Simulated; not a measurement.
# Hf3TiO8: the cell at several levels of theory

Aim: relax Hf3TiO8 in the tetragonal host structure with PBE, r2SCAN and PBEsol and see how far the functionals disagree on the cell. This is a trial cell built on a prototype, not taken from a measured structure, and it needn't be the compound's ground state.

Program: an electronic-structure code. PAW datasets, plane waves, zero pressure. All values are calculated for a non-magnetic cell, which may be hypothetical.

### Step 1. The structure to begin with

This is the cell as the run starts from it, not yet at rest; its lengths are not the crystal's.

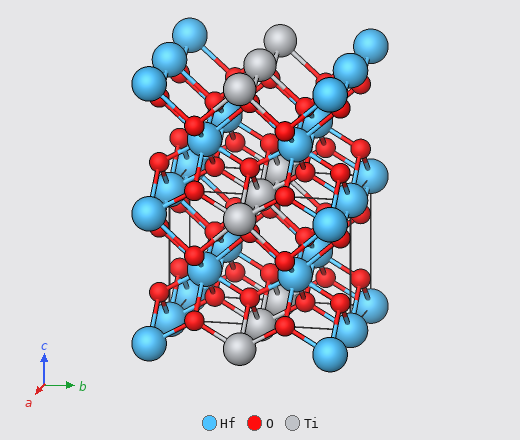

View slightly off an axis; hafnium blue, oxygen red, titanium light grey. 2×1×2 cells are drawn.

Structure file:

Space group Pmm2 (No. 25). a = 3.522 Å, b = 7.043 Å, c = 5.119 Å, α = 90.00°, β = 90.00°, γ = 90.00°
```
atom  site  symmetry       x       y       z
  Hf    2h       m..  0.5000  0.2500  0.5000
  Hf    1a       mm2  0.0000  0.0000  0.0000
   O    1c       mm2  0.5000  0.0000  0.3028
   O    2g       m..  0.0000  0.2500  0.1972
   O    2g       m..  0.0000  0.2500  0.6972
   O    1c       mm2  0.5000  0.0000  0.8028
  Ti    1b       mm2  0.0000  0.5000  0.0000
   O    1d       mm2  0.5000  0.5000  0.3028
   O    1d       mm2  0.5000  0.5000  0.8028
```

### Step 2. Relaxation with PBE

Input file input.yaml:

```yaml
crystal:
  lattice:
    - [3.5216305, 0.0, 0.0]
    - [0.0, 7.04326099, 0.0]
    - [0.0, 0.0, 5.11896717]
  atoms:
    - { symbol: Hf, position: [0.5, 0.25, 0.5] }
    - { symbol: Hf, position: [0.0, 0.0, 0.0] }
    - { symbol: O, position: [0.5, 0.0, 0.30279212] }
    - { symbol: O, position: [0.0, 0.25, 0.19720788] }
    - { symbol: O, position: [0.0, 0.25, 0.69720788] }
    - { symbol: O, position: [0.5, 0.0, 0.80279212] }
    - { symbol: Hf, position: [0.5, 0.75, 0.5] }
    - { symbol: Ti, position: [0.0, 0.5, 0.0] }
    - { symbol: O, position: [0.5, 0.5, 0.30279212] }
    - { symbol: O, position: [0.0, 0.75, 0.19720788] }
    - { symbol: O, position: [0.0, 0.75, 0.69720788] }
    - { symbol: O, position: [0.5, 0.5, 0.80279212] }
kpoints:
  mp_grid: { grid: [6, 4, 4] }
hamiltonian:
  xc: pbe
scf:
  occupations: { method: fermi_dirac, width: 0.02 }
relax:
  f_tol: 0.005
  cell: {}
```

The program printed:

```text
Engine: dft, x86_64-unknown-linux-gnu
Pseudopotentials: kind: paw
Pseudopotential: Hf, paw, valence charge 26, recommended cutoff 420 eV (normal), Hf.paw
Pseudopotential: O, paw, valence charge 6, recommended cutoff 420 eV (normal), O.paw
Pseudopotential: Ti, paw, valence charge 12, recommended cutoff 420 eV (normal), Ti.paw
Functional definition: PBE
  parameter kappa = 0.804
  parameter beta = 0.06672455060314922
  exchange = pbe_x(kappa = kappa, mu = beta*pi^2/3)
  correlation = pbe_c(beta = beta)
Crystal: 12 atoms, lattice volume = 126.970 Å³
Basis set: ecut = 420 eV, 2501 PW (Γ), exchange–correlation on 48×96×72 points (8 copies of the dense FFT grid, shifted against one another)
Bands: 83, of which v1, the nominal top of the filled ones, is band 69 counted from 1 (68 counted from 0)
Symmetry: 4 space group operations
Space group: Pmm2 (ITA 25), of the structure as read, at distance tolerance 5.0e-5 Å
k-points: 36 of 96 (time reversal used)
Non-local potential: Hf, projectors of the file, l = 0: 3, l = 1: 2, l = 2: 2, l = 3: 3
Non-local potential: O, projectors of the file, l = 0: 2, l = 1: 2, l = 2: 1
Non-local potential: Ti, projectors of the file, l = 0: 3, l = 1: 2, l = 2: 3, l = 3: 1
PAW form: soft (Blöchl's): semilocal exchange-correlation on the pseudo side does not see the compensation charge
PAW one-centre angular grid: Hf, 590 points (default); XC on 64 Gauss nodes
PAW one-centre angular grid: O, 110 points (default); XC on 64 Gauss nodes
PAW one-centre angular grid: Ti, 590 points (default); XC on 64 Gauss nodes
Initial density: superposition of atomic densities (neutral atoms: chi_scale 0, normalization atom), corrected by the library's trained network
Initial wavefunctions: pseudopotential atomic-orbital guess
Functional: x = pbe(κ = 0.804, μ = 0.2195149727645171), c = pbe(β = 0.06672455060314922)
SCF iter   1: F=—  HF=-54222.123687 eV  |F-HF|=—  |Δ(HF+E_count)|=         —  Δρ=4.52e-3  dr2=1.56e-2  ethr=1.77e-3  ⟨swp⟩=5.8  Hψ=9317  notcnv=0  defer=106
preconditioner: auto → Resta (q_TF=auto, 2.766 Å⁻¹)  ε∞=5.8  [insulator: Δε(μ)=2.368 eV  Ē_g=17.199 eV  σ=0.020 eV  W_gap=1.00  n_scr=44 (ndim 8)  ℏωp=37.6 eV  f_vac=0.048  D(μ)=0.00/eV (n_scr^D=0)  ε∞_Penn≈5.8]
SCF iter   2: F=—  HF=-54222.123753 eV  |F-HF|=—  |Δ(HF+E_count)|=   6.56e-5  Δρ=2.63e-3  dr2=5.93e-3  ethr=1.13e-5  ⟨swp⟩=2.0  Hψ=5532  notcnv=0  defer=327
SCF iter   3: F=—  HF=-54222.124429 eV  |F-HF|=—  |Δ(HF+E_count)|=   6.76e-4  Δρ=1.45e-3  dr2=2.36e-3  ethr=4.30e-6  ⟨swp⟩=2.0  Hψ=5177  notcnv=0  defer=327
SCF iter   4: F=—  HF=-54222.124807 eV  |F-HF|=—  |Δ(HF+E_count)|=   3.78e-4  Δρ=2.99e-4  dr2=1.57e-4  ethr=1.71e-6  ⟨swp⟩=2.0  Hψ=3784  notcnv=0  defer=327
SCF iter   5: F=—  HF=-54222.123745 eV  |F-HF|=—  |Δ(HF+E_count)|=   1.06e-3  Δρ=1.83e-4  dr2=4.40e-5  ethr=1.14e-7  ⟨swp⟩=2.0  Hψ=4371  notcnv=0  defer=327
SCF iter   6: F=—  HF=-54222.123990 eV  |F-HF|=—  |Δ(HF+E_count)|=   2.45e-4  Δρ=6.32e-5  dr2=5.84e-6  ethr=3.19e-8  ⟨swp⟩=2.0  Hψ=4565  notcnv=0  defer=327
SCF iter   7: F=—  HF=-54222.123991 eV  |F-HF|=—  |Δ(HF+E_count)|=   1.30e-6  Δρ=3.02e-5  dr2=1.05e-6  ethr=4.23e-9  ⟨swp⟩=2.0  Hψ=4559  notcnv=0  defer=327
SCF iter   8: F=—  HF=-54222.123992 eV  |F-HF|=—  |Δ(HF+E_count)|=   5.66e-7  Δρ=1.37e-5  dr2=2.17e-7  ethr=7.64e-10  ⟨swp⟩=2.0  Hψ=4749  notcnv=0  defer=327
SCF iter   9: F=-54222.123992 eV  HF=-54222.123992 eV  |F-HF|=1.96e-9  |Δ(HF+E_count)|=   7.50e-8  Δρ=4.10e-6  dr2=2.28e-8  ethr=7.25e-11  ⟨swp⟩=4.9  Hψ=11336  notcnv=0
SCF 1 converged in 9 iterations: F = -54222.123992 eV  dr2 = 2.28e-8
relax step   1: F+E_penalty+E_count = -54222.12399194 eV  Δ(F+E_penalty+E_count) = +0.000e0 eV  max|allowed force component| = 1.617e0 eV/Å  Δτ_max = 0.0000 Å  P = +9.284 GPa  Ω = 126.970 Å³  (9 SCF iters, dr2 threshold 1.00e-7 eV, accepted)
[... from here on, the SCF cycles and remarks between the steps are left out ...]
relax step   2: F+E_penalty+E_count = -54222.44596795 eV  Δ(F+E_penalty+E_count) = -3.220e-1 eV  max|allowed force component| = 8.390e-1 eV/Å  Δτ_max = 0.1141 Å  P = -2.282 GPa  Ω = 132.500 Å³  energy of the carried Pulay correction = -2.730e-2 eV  (9 SCF iters, dr2 threshold 1.20e-6 eV, accepted)
relax step   3: F+E_penalty+E_count = -54222.50309937 eV  Δ(F+E_penalty+E_count) = -5.713e-2 eV  max|allowed force component| = 5.441e-1 eV/Å  Δτ_max = 0.0436 Å  P = -0.986 GPa  Ω = 132.150 Å³  energy of the carried Pulay correction = -2.560e-2 eV  (7 SCF iters, dr2 threshold 1.20e-6 eV, accepted)
relax step   4: F+E_penalty+E_count = -54222.55858409 eV  Δ(F+E_penalty+E_count) = -5.548e-2 eV  max|allowed force component| = 2.207e-1 eV/Å  Δτ_max = 0.0877 Å  P = +0.909 GPa  Ω = 132.132 Å³  energy of the carried Pulay correction = -2.551e-2 eV  (7 SCF iters, dr2 threshold 1.20e-6 eV, accepted)
relax step   5: F+E_penalty+E_count = -54222.56623895 eV  Δ(F+E_penalty+E_count) = -7.655e-3 eV  max|allowed force component| = 1.144e-1 eV/Å  Δτ_max = 0.0463 Å  P = +0.084 GPa  Ω = 133.501 Å³  energy of the carried Pulay correction = -3.211e-2 eV  (8 SCF iters, dr2 threshold 1.20e-6 eV, accepted)
relax step   6: F+E_penalty+E_count = -54222.56858443 eV  Δ(F+E_penalty+E_count) = -2.345e-3 eV  max|allowed force component| = 6.466e-2 eV/Å  Δτ_max = 0.0138 Å  P = -0.110 GPa  Ω = 133.585 Å³  energy of the carried Pulay correction = -3.251e-2 eV  (6 SCF iters, dr2 threshold 8.17e-7 eV, accepted)
relax step   7: F+E_penalty+E_count = -54222.56997090 eV  Δ(F+E_penalty+E_count) = -1.386e-3 eV  max|allowed force component| = 3.234e-2 eV/Å  Δτ_max = 0.0078 Å  P = -0.077 GPa  Ω = 133.542 Å³  energy of the carried Pulay correction = -3.231e-2 eV  (6 SCF iters, dr2 threshold 4.53e-7 eV, accepted)
relax step   8: F+E_penalty+E_count = -54222.57028151 eV  Δ(F+E_penalty+E_count) = -3.106e-4 eV  max|allowed force component| = 1.058e-2 eV/Å  Δτ_max = 0.0070 Å  P = +0.057 GPa  Ω = 133.524 Å³  energy of the carried Pulay correction = -3.222e-2 eV  (7 SCF iters, dr2 threshold 6.54e-8 eV, accepted)
relax step   9: F+E_penalty+E_count = -54222.57015658 eV  Δ(F+E_penalty+E_count) = +1.249e-4 eV  max|allowed force component| = 4.239e-3 eV/Å  Δτ_max = 0.0024 Å  P = -0.012 GPa  Ω = 133.559 Å³  energy of the carried Pulay correction = -3.239e-2 eV  (6 SCF iters, dr2 threshold 2.12e-8 eV, accepted)
relax step  10: F+E_penalty+E_count = -54222.61488845 eV  Δ(F+E_penalty+E_count) = -4.473e-2 eV  max|allowed force component| = 5.018e-3 eV/Å  Δτ_max = 0.0000 Å  P = +0.524 GPa  Ω = 133.559 Å³  stress off target by 7.53e-1 GPa  SCF on the basis re-selected at this cell (its energy is not comparable with the rows above)  (9 SCF iters)
relax step  11: F+E_penalty+E_count = -54222.61354498 eV  Δ(F+E_penalty+E_count) = +1.343e-3 eV  max|allowed force component| = 1.670e-2 eV/Å  Δτ_max = 0.0102 Å  P = -0.020 GPa  Ω = 134.080 Å³  energy of the carried Pulay correction = -2.503e-3 eV  (6 SCF iters, dr2 threshold 1.20e-6 eV, accepted)
relax step  12: F+E_penalty+E_count = -54222.61344088 eV  Δ(F+E_penalty+E_count) = +1.041e-4 eV  max|allowed force component| = 1.554e-2 eV/Å  Δτ_max = 0.0035 Å  P = +0.025 GPa  Ω = 134.103 Å³  energy of the carried Pulay correction = -2.616e-3 eV  (7 SCF iters, dr2 threshold 1.74e-8 eV, accepted)
relax step  13: F+E_penalty+E_count = -54222.61347107 eV  Δ(F+E_penalty+E_count) = -3.018e-5 eV  max|allowed force component| = 8.559e-3 eV/Å  Δτ_max = 0.0012 Å  P = +0.000 GPa  Ω = 134.101 Å³  energy of the carried Pulay correction = -2.607e-3 eV  (5 SCF iters, dr2 threshold 1.51e-8 eV, accepted)
relax step  14: F+E_penalty+E_count = -54222.61348822 eV  Δ(F+E_penalty+E_count) = -1.716e-5 eV  max|allowed force component| = 2.319e-3 eV/Å  Δτ_max = 0.0004 Å  P = +0.002 GPa  Ω = 134.099 Å³  energy of the carried Pulay correction = -2.594e-3 eV  (6 SCF iters, dr2 threshold 4.58e-9 eV, accepted)
relax step  15: F+E_penalty+E_count = -54222.61607532 eV  Δ(F+E_penalty+E_count) = -2.587e-3 eV  max|allowed force component| = 2.268e-3 eV/Å  Δτ_max = 0.0000 Å  P = +0.016 GPa  Ω = 134.099 Å³  stress off target by 3.32e-2 GPa  SCF on the basis re-selected at this cell (its energy is not comparable with the rows above)  (6 SCF iters)
basis re-selected at this cell: Δ(F+E_penalty+E_count) = -2.587e-3 eV, ΔP = +0.013 GPa vs the last step (what re-selecting the basis moved, of the pressure what is left beyond the Pulay correction that the steps carried, after the strain that the cell walked since its last selection, with what the two solves' SCF thresholds leave and, on support functions, any second-order correction that the steps lacked; it is no measure of the basis error at this ecutwfc). This SCF's stress stands 3.32e-2 GPa from its target on what of the cell is left free (relax.cell.stress_tol is 5.00e-2 GPa) and its largest allowed force component is 2.27e-3 eV/Å (relax.f_tol is 5.00e-3 eV/Å): within both
SCF converged after 6 iterations
Free energy (F): -54222.616075 eV
Harris-Foulkes:  -54222.616075 eV  (|F-HF|=1.96e-10)
Internal energy: -54222.616075 eV  (E = F + TS)
E sigma→0 (E₀):  -54222.616075 eV
Fermi energy:    14.583681 eV
--- Per-component energies (eV) ---
  E_band       = -193.069115
  E_kinetic    = 2935.874984
  E_local      = -20199.067585  (includes V_loc(G=0)·N_el)
  E_nonlocal   = -3341.936979
  E_hartree    = 9131.835465
  E_xc         = -1588.842089
  E_vxc        = -1675.202168  (∫ρ·V_xc dr)
  E_paw        = -23090.601393  (= ΣΔE_a)
  E_vpaw       = 3823.570713  (= ΣTr[D̂ρ^β])
  E_aug_tail   = 0.020134  (compensation charges beyond the density's cutoff)
  E_ewald      = -18069.898613
  E_smearing   = -0.000000  (= −TS)
  E_closure    = 0.000000  (closes the sum)
  Σ components = -54222.616075   (vs F -54222.616075, Δ=0.00e0)
--- Forces (eV/Å), atoms counted from 1 ---
  atom   1  Hf     0.00000000    -0.00051014     0.00116431
  atom   2  Hf     0.00000000     0.00000000     0.00226789
  atom   3  O      0.00000000     0.00000000    -0.00081420
  atom   4  O     -0.00000000    -0.00013312    -0.00111890
  atom   5  O     -0.00000000     0.00041543    -0.00032282
  atom   6  O      0.00000000     0.00000000    -0.00179210
  atom   7  Hf     0.00000000     0.00051014     0.00116431
  atom   8  Ti     0.00000000     0.00000000     0.00079876
  atom   9  O      0.00000000     0.00000000    -0.00040731
  atom  10  O     -0.00000000     0.00013312    -0.00111890
  atom  11  O     -0.00000000    -0.00041543    -0.00032282
  atom  12  O      0.00000000     0.00000000     0.00050196
  max |Σ_I F_I| component: 1.74e-7 eV/Å
--- Stress (GPa, compression-positive) ---
       -0.004402       0.000000       0.000000
        0.000000       0.018309       0.000000
        0.000000       0.000000       0.033174
  P = ⅓ Tr σ = 0.0157 GPa (0.157 kbar)
--- Band table (eV; the first three rows and the last of 36) ---
  k-point 0: bands = ["-47.4395", "-47.1321", "-47.1268", "-43.4799", "-19.7567", "-19.7092", "-19.5989", "-16.3114", "-16.1609", "-16.1074", "-16.0640", "-15.9434", "-15.9290", "-15.7920", "-15.7758", "-15.7666", "-4.8593", "-3.6554", "-3.6228", "-3.2651", "-3.1576", "-2.9599", "-2.9562", "-2.5726", "2.6747", "2.6816", "2.6825", "2.7019", "2.7024", "2.7194", "2.7458", "2.9793", "2.9952", "2.9956", "2.9990", "2.9998", "3.0147", "3.0221", "3.0253", "3.0303", "3.0320", "3.0377", "3.0521", "3.0587", "3.1222", "8.1004", "8.4511", "8.5604", "8.7423", "8.8653", "8.9843", "9.8324", "9.8820", "10.1293", "10.1410", "10.5281", "10.5716", "10.9090", "11.0214", "11.4757", "11.5061", "11.6342", "11.8544", "11.8629", "12.5856", "12.8276", "12.9732", "13.0531", "13.1228", "16.0636", "16.2772", "17.2959", "17.5909", "18.2120", "18.2127", "18.5282", "18.5285", "18.9378", "19.0925", "19.3554", "19.5777", "20.2625", "21.0479"]
[... 3 lines left out ...]
--- Relaxed structure (13 steps of the walk, 13 accepted, 2 SCFs on fresh bases) ---
  F+E_penalty+E_count = -54222.61607532 eV   max|allowed force component| = 2.268e-3 eV/Å   (the final SCF, on the basis selected at the relaxed cell)
  cell:  # Å, volume = 134.0988 Å³
    - [3.5410565950380253, 0.0, 0.0]
    - [0.0, 7.15232226383478, 0.0]
    - [0.0, 0.0, 5.294742783198426]
  atoms:
    - { symbol: Hf, position: [0.5, 0.2474573351611123, 0.4971143048790832] }
    - { symbol: Hf, position: [-6.408818737737512e-37, -5.548062659537822e-20, -0.010571326429385781] }
    - { symbol: O, position: [0.5, -5.548062659537822e-20, 0.2914150265253061] }
    - { symbol: O, position: [2.1362729125791707e-37, 0.26006448191303116, 0.1773278238277869] }
    - { symbol: O, position: [-6.408818737737512e-37, 0.24741330125414823, 0.6866839352313427] }
    - { symbol: O, position: [0.5, -5.548062659537822e-20, 0.7950142627341922] }
    - { symbol: Hf, position: [0.5, 0.7525426648388877, 0.4971143048790832] }
    - { symbol: Ti, position: [-6.408818737737512e-37, 0.5, 0.013227177031918762] }
    - { symbol: O, position: [0.5, 0.5, 0.3356551986909568] }
    - { symbol: O, position: [-6.408818737737512e-37, 0.7399355180869687, 0.1773278238277869] }
    - { symbol: O, position: [-6.408818737737512e-37, 0.752586698745852, 0.6866839352313427] }
    - { symbol: O, position: [0.5, 0.5, 0.8530075335705871] }
```

It took 71 s on 1 × NVIDIA H100 80GB HBM3 with 2 threads of AMD EPYC 7R13 (Zen 3), shared host; peak host memory 1.2 GiB.

Ionic steps:

| step | energy change (meV/atom) | largest force (eV/Å) | pressure (GPa) | volume (Å³/atom) |
| --- | --- | --- | --- | --- |
| 1 | 0.0 | 1.6170 | 9.28 | 10.581 |
| 2 | -26.8 | 0.8390 | -2.28 | 11.042 |
| 3 | -31.6 | 0.5441 | -0.99 | 11.012 |
| 4 | -36.2 | 0.2207 | 0.91 | 11.011 |
| 5 | -36.9 | 0.1144 | 0.08 | 11.125 |
| 6 | -37.0 | 0.0647 | -0.11 | 11.132 |
| 7 | -37.2 | 0.0323 | -0.08 | 11.128 |
| 8 | -37.2 | 0.0106 | 0.06 | 11.127 |
| 9 | -37.2 | 0.0042 | -0.01 | 11.130 |
| 10 | -40.9 | 0.0050 | 0.52 | 11.130 |
| 11 | -40.8 | 0.0167 | -0.02 | 11.173 |
| 12 | -40.8 | 0.0155 | 0.02 | 11.175 |
| 13 | -40.8 | 0.0086 | 0.00 | 11.175 |
| 14 | -40.8 | 0.0023 | 0.00 | 11.175 |
| 15 | -41.0 | 0.0023 | 0.02 | 11.175 |

Steps 10, 15 solve the same cell on a plane-wave basis chosen anew, so the energy can jump there without a move.

The table lists every geometry solved, with passes on a fresh basis, whose energies don't compare exactly with the rows above.

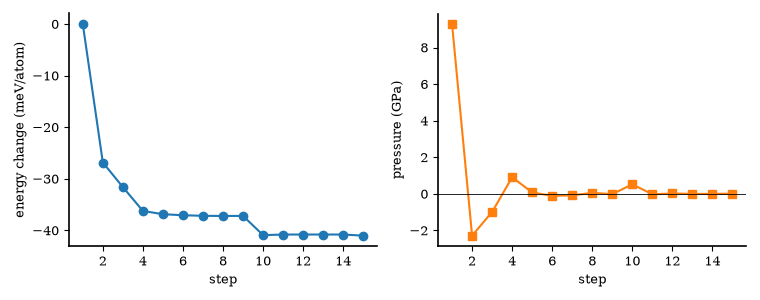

How energy and pressure fell into place.

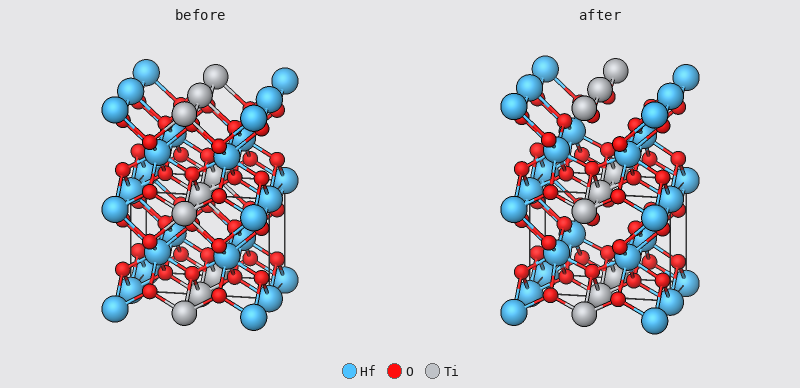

Before and after, at one scale.

|  | before | after | change |
| --- | --- | --- | --- |
| a (Å) | 3.522 | 3.541 | +0.55 % |
| b (Å) | 7.043 | 7.152 | +1.55 % |
| c (Å) | 5.119 | 5.295 | +3.43 % |
| volume (Å³/atom) | 10.581 | 11.175 | +5.61 % |
| shortest distance (Å) | 2.030 | 1.924 | -5.23 % |
| space group | Pmm2 | Pmm2 | same |

[end of part 1 of 3]
